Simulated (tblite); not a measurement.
**Run report: CH7N2PSi, single-point calculation**

System: CH7N2PSi, SMILES C=N[SiH](N)P.
Method: GFN2-xTB, R-SCC (tblite 0.8.0).

The geometry comes from this level: GFN2-xTB.

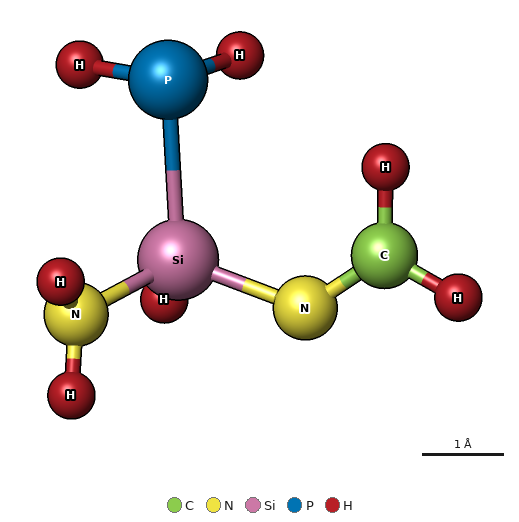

*The input geometry (ball-and-stick view, seen at a tilt).*

Bond lengths as drawn: C–H 1.09 to 1.10 Å, C–N 1.25 Å, H–N 1.01 Å, H–P 1.38 Å, H–Si 1.46 Å, N–Si 1.72 to 1.74 Å and P–Si 2.25 Å.

The input (script.py):
```python
import json
import numpy as np
from tblite.interface import Calculator

symbols = ["C", "N", "Si", "N", "P", "H", "H", "H", "H", "H", "H", "H"]
numbers = np.array([6, 7, 14, 7, 15, 1, 1, 1, 1, 1, 1, 1])
positions = np.array([  # bohr
    [-3.079233, 2.042322, 1.792424],
    [-1.304081, 0.605090, 2.375877],
    [1.167605, -0.462983, 0.474454],
    [1.195082, -3.705337, 0.190069],
    [0.725976, 1.012137, -3.497165],
    [-3.307663, 2.914298, -0.077800],
    [-4.515293, 2.503944, 3.185927],
    [3.433519, 0.271818, 1.868542],
    [1.214867, -4.731270, 1.791706],
    [0.041782, -4.521491, -1.087575],
    [1.224032, 3.490589, -2.831055],
    [3.203388, 0.580883, -4.185441],
])

calculator = Calculator("GFN2-xTB", numbers, positions, charge=0, uhf=0)
calculator.set("temperature", 50 * 3.166811563e-6)
res = calculator.singlepoint()

print(f"total energy: {res.get('energy') * 627.5095:.8f} kcal/mol")
eps = np.atleast_2d(res.get("orbital-energies")) * 27.211386
occ = np.atleast_2d(res.get("orbital-occupations"))
filled = occ.sum(axis=0) if eps.shape[0] == 1 else occ[0]
homo = np.nonzero(filled > 0.5)[0].max()
print(f"HOMO {eps[0, homo]:.4f} eV")
if homo + 1 < eps.shape[1]:
    print(f"LUMO {eps[0, homo + 1]:.4f} eV, gap {eps[0, homo + 1] - eps[0, homo]:.4f} eV")
mu = res.get("dipole") * 2.541746
print(f"dipole: {np.linalg.norm(mu):.4f} D, components " + " ".join(f"{c:.4f}" for c in mu))
q = res.get("charges")
print("Charges:", " ".join(f"{s}{i + 1}={c:+.4f}" for i, (s, c) in enumerate(zip(symbols, q))))
out = {k: np.asarray(res.get(k)).tolist() for k in ("energy", "gradient", "charges", "dipole", "orbital-energies", "orbital-occupations")}
out.update(symbols=symbols, positions=(positions * 0.529177210903).tolist())
json.dump(out, open("results.json", "w"))
```

Launch command:
```bash
python script.py
```

The program's output:
```
------------------------------------------------------------
  cycle        total energy    energy error   density error
------------------------------------------------------------
      1     -15.50356292335  -1.5690767E+01   2.8414127E-01
      2     -15.74364741053  -2.4008449E-01   1.1968000E-01
      3     -15.77644875513  -3.2801345E-02   8.6002806E-02
      4     -15.78699647819  -1.0547723E-02   3.0988091E-02
      5     -15.78814263932  -1.1461611E-03   2.2228017E-02
      6     -15.78926665021  -1.1240109E-03   7.2748858E-03
      7     -15.78927477137  -8.1211589E-06   3.1269065E-03
      8     -15.78925963872   1.5132653E-05   2.5153822E-03
      9     -15.78929979206  -4.0153339E-05   6.3512788E-04
     10     -15.78929950821   2.8384753E-07   5.0984473E-04
     11     -15.78930078505  -1.2768375E-06   7.8655598E-05
     12     -15.78930078728  -2.2319657E-09   2.7816739E-05
     13     -15.78930079052  -3.2427607E-09   5.7090426E-06
------------------------------------------------------------

 total:                                   0.004 sec
total energy: -9907.93624441 kcal/mol
HOMO -9.8603 eV
LUMO -7.3629 eV, gap 2.4974 eV
dipole: 0.9633 D, components -0.5111 -0.1045 0.8098
Charges: C1=+0.0601 N2=-0.2843 Si3=+0.5144 N4=-0.4055 P5=-0.2873 H6=+0.0252 H7=+0.0542 H8=-0.0570 H9=+0.1552 H10=+0.1649 H11=+0.0140 H12=+0.0461
```

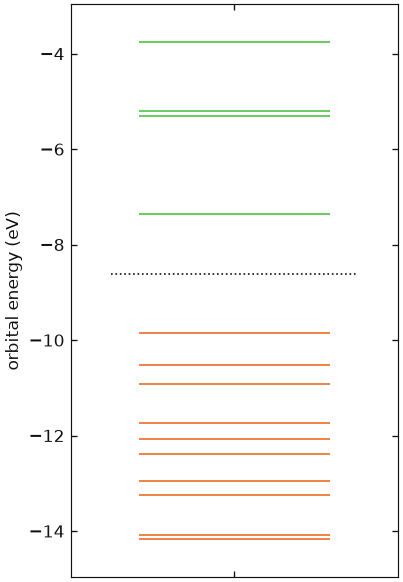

*Orbital energies near the frontier; the dotted line parts filled from empty levels, and levels within 0.02 eV of each other stand side by side.*

Highest filled −9.86 eV, lowest empty −7.36 eV, 2.50 eV apart.

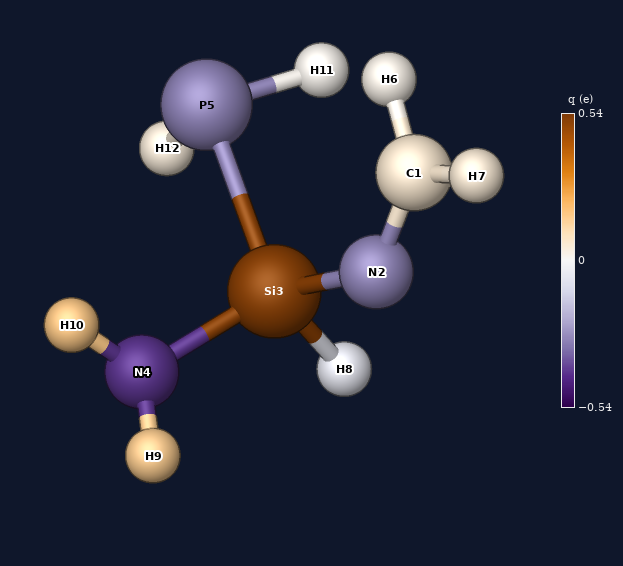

*Mulliken charges, as the colour of each atom (ball-and-stick view, seen at a tilt; atoms are numbered from 1 in the order of the input).*

By element: C +0.06, N −0.41 to −0.28, Si +0.51, P −0.29 and H −0.06 to +0.16 e.

Summary:

```json
{"quantity": "outcome", "value": "converged"}
{"quantity": "total energy", "value": "−15.789301 hartree"}
{"quantity": "basis functions", "value": "37"}
{"quantity": "largest force", "value": "0.011 eV/Å"}
{"quantity": "HOMO", "value": "−9.86 eV"}
{"quantity": "LUMO", "value": "−7.36 eV"}
{"quantity": "dipole moment", "value": "0.96 D"}
{"quantity": "hardware", "value": "1 thread of Intel Xeon (Granite Rapids), 16 GiB of memory available, shared host"}
{"quantity": "peak memory", "value": "0.067 GiB"}
```

Notes:

Settings chosen away from the usual ones: electronic_temperature.

The tblite run behind this (12 atoms in its input) needed 0.1 s of wall time on one thread of Intel Xeon 6975P-C (Granite Rapids). The machine was shared, so the time is rough.
